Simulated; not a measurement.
BH$_{3}$OClF: several calculations on one system

## 1. Relaxation

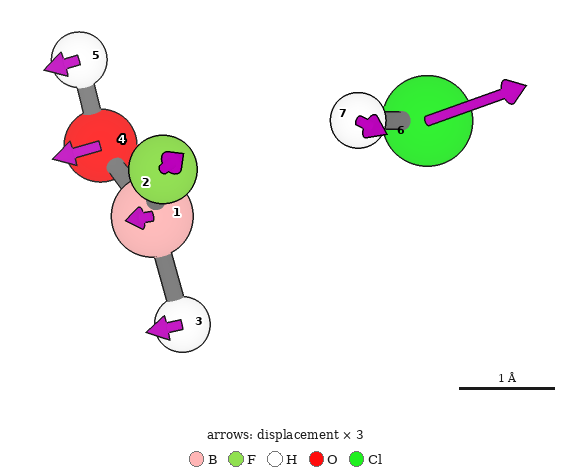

This is a relaxation of BH3OClF. The starting structure is drawn; purple arrows show the displacements, 3 times their true length. The two geometries are superimposed by the best rigid fit.

Style: ball-and-stick. Shown at a tilt.

The run was meant to prepare an end point of a later path (reaction) calculation, from a guessed geometry; whether the relaxed structure still is that end point isn't judged here.

Method: RKS PBE0/def2-SVP.

The input:
```yaml
crystal:
  periodic: [false, false, false]
  atoms:
    - { symbol: B, position_ang: [0.035313, -0.28691, -0.067153] }
    - { symbol: F, position_ang: [-0.03399, -0.45859, 1.254715] }
    - { symbol: H, position_ang: [1.095539, -0.044688, -0.577474] }
    - { symbol: O, position_ang: [-1.053934, -0.470154, -0.826255] }
    - { symbol: H, position_ang: [-1.864446, -0.65856, -0.339383] }
    - { symbol: Cl, position_ang: [-0.352127, 2.578644, 0.94977] }
    - { symbol: H, position_ang: [-0.158755, 1.584058, 1.81088] }
basis:
  gaussian: { orbitals: def2-SVP }
hamiltonian:
  xc: pbe0
relax:
  f_tol: 0.03
  max_steps: 50
```

Launched with:
```bash
dft run input.yaml --threads 1 --pin off --max-ram 2048MiB --backend cpu --events-out ev --progress --plain --runs-dir out
```

**Atoms of which element are displaced furthest, and by how much?**

Chlorine: up to 0.43 Å, against 0.18 Å for oxygen.

**Describe the change and its energy.**

After 7 accepted moves (8 points after the start) the energy has fallen by 0.061 eV. The largest force component goes from 0.91 to 0.029 eV/Å. The line search rejected the trial step at point 5 of the run, counted from 0. The largest move after the best rigid fit is that of Cl6, 0.43 Å. By element the largest moves are Cl 0.43 Å, O 0.18 Å, H 0.14 Å, F 0.13 Å, B 0.11 Å. Among the contacts that change: Cl6–H7 1.330 → 1.289 Å, B1–F2 1.335 → 1.344 Å. The run took 21 s on 1 thread of Arm Neoverse V2, on a shared host, peak memory 0.16 GiB.

## 2. Relaxation

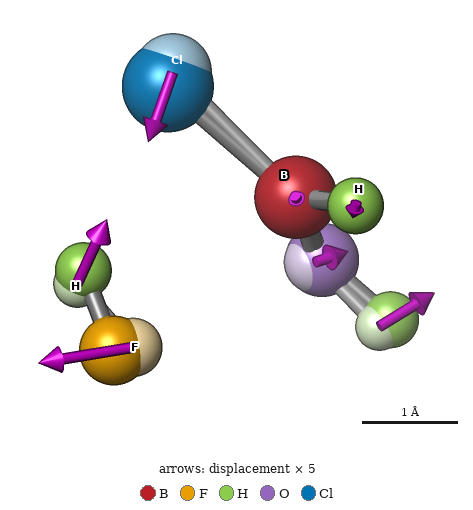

This is a relaxation of BH₃OClF. The starting structure is drawn faded, the final one solid; purple arrows show the displacements, 5 times their true length. The two geometries are superimposed by the best rigid fit.

The picture is a ball-and-stick view, seen at a tilt.

The run was meant to prepare an end point of a later path (reaction) calculation, from a guessed geometry; whether the relaxed structure still is that end point isn't judged here.

Computed with an electronic-structure code, RKS PBE0/def2-SVP. (no spin polarisation; force threshold 0.03 eV/Å; at most 50 steps)

> Describe the change and its energy.

Over 7 accepted moves (9 points after the start) the energy falls by 4.64 kJ/mol. Largest force component: 0.91 eV/Å at the start, 0.026 eV/Å at the end. The line search rejected the trial steps at points 4, 8 of the run, counted from 0. The F atom moves most after the best rigid fit: 0.21 Å. By element the largest moves are F 0.21 Å, H 0.17 Å, Cl 0.16 Å, O 0.08 Å, B 0.03 Å. Near-neighbour distances that change, for instance: B–Cl 1.830 → 1.784 Å, F–H 0.924 → 0.929 Å. The run took 24 s on 1 thread of Arm Neoverse V2, on a shared host, peak memory 0.16 GiB.

Limits of the set-up: the start holds two separate molecules, 2.5 Å apart at their closest, whose relative position is a soft coordinate and is computed without a dispersion correction.

## 3. Path

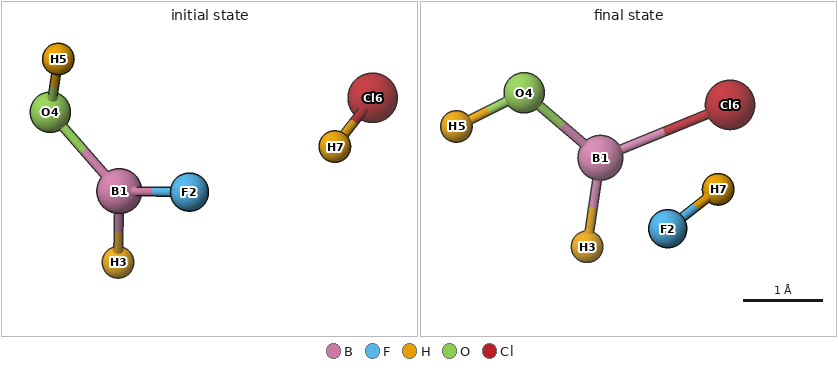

The two relaxed end points of a path for BH₃OClF. A ball-and-stick model, seen at a tilt.

The calculation used an electronic-structure code, RKS PBE0/def2-SVP.

Run with 5 movable images; climbing image; force threshold 0.05 eV/Å; iteration limit 60.

Start:
```xyz
7

B     0.0216   -0.3729   -0.1278
F    -0.1000   -0.3558    1.2102
H     1.0956   -0.1706   -0.6253
O    -1.0430   -0.6389   -0.8913
H    -1.8563   -0.7837   -0.3918
Cl   -0.3391    2.8684    1.2722
H    -0.1112    1.6974    1.7589
```

End:
```xyz
7

B    -0.2266    0.4663   -0.3609
F     0.0653   -0.0536    2.2813
H     0.8366   -0.0489   -0.5818
O    -1.4127   -0.1058   -0.5790
H    -1.3367   -1.0226   -0.8660
Cl   -0.2439    2.1550    0.2130
H    -0.0143    0.8534    2.0985
```

> What barrier does the band find between them, and by what path?

The energy climbs by 27.4 kcal/mol to image 2 and then falls by 13.5 kcal/mol, so the end point sits at +13.8 kcal/mol. Breaking: B1–F2 (1.34 → 1.59 at the top → 2.71 Å), Cl6–H7 (1.29 → 1.58 at the top → 2.30 Å). Forming: B1–Cl6 (3.55 → 2.10 at the top → 1.78 Å), F2–H7 (2.13 → 1.12 at the top → 0.93 Å). The band is converged.

Energies of the converged images:

```
image  path (Å)  E (kcal/mol)
    0      0.00           0.0
    1      0.85           2.6
    2      1.70          27.4
    3      3.43          14.3
    4      5.15          14.0
    5      6.88          14.2
    6      8.61          13.8
```

The geometry at the top of the path:

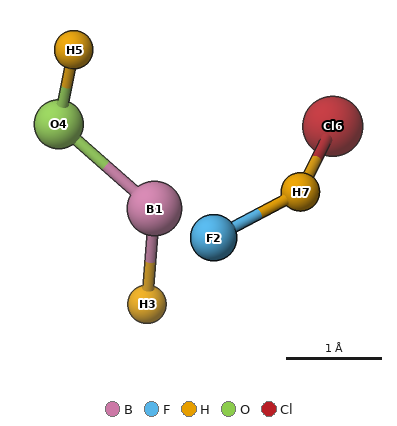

The run took 5.6 min on 1 thread of Arm Neoverse V2, on a shared host, peak memory 0.17 GiB.
